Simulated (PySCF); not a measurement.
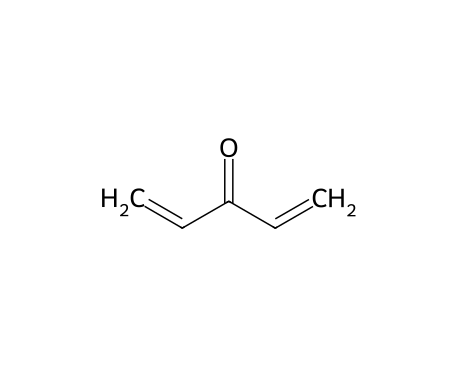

Figure made from data computed with PySCF.

### Give its SMILES.

C=CC(=O)C=C

### What is the molecular formula?

C5H6O.

### An optimisation with PBE0-D3(BJ)/def2-SVP gave a structure of which point group?

C2v. Other conformers may differ.

The PBE0-D3(BJ)/def2-SVP geometry optimisation behind this (12 atoms in its input) took 47 s of wall time on one thread (processor not recorded).
